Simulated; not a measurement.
# States layer by layer in Br/Mg(0001)

The density of states of Br/Mg(0001), projected onto the atoms of each layer (PBE, 6 × 6 k-points in the plane). Symbols along the top name the layers, the dashed line is the Fermi level. The brightest or darkest 1 % of values share one colour.

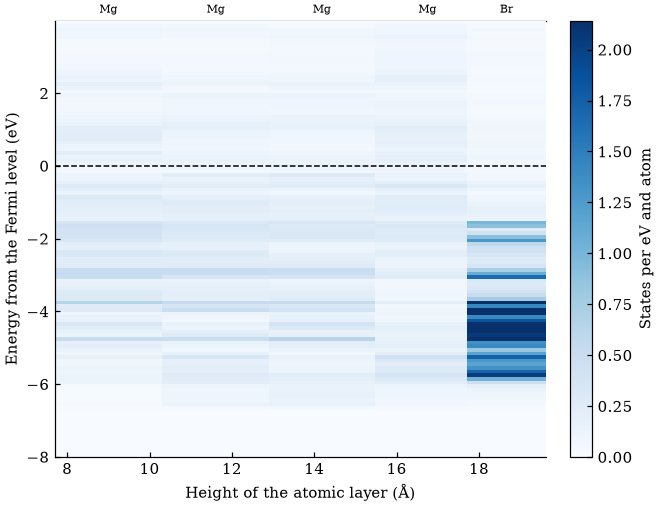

The filled Br states in this window gather around −4.3 eV: 52 % of them lie within 0.75 eV of it. Within 1 eV of the Fermi level the Mg layers at 9.0 and 16.7 Å have the most states, 0.18 per eV and atom, and the Br layer at 18.7 Å the fewest, 0.08. There is one Br atom to 17.8 Å² of surface. Br sits on the upper face alone, in fcc hollows; whether it would rather sit elsewhere isn't told here. The lower face is bare.

Values given without a source come from calculations.

The run (relaxation of atoms and DOS, PBE, Mg8Br, 18 atoms, k-mesh 6×6×1, cutoff 420 eV) took 2.3 min on 4 threads of Arm Neoverse V1, shared host.
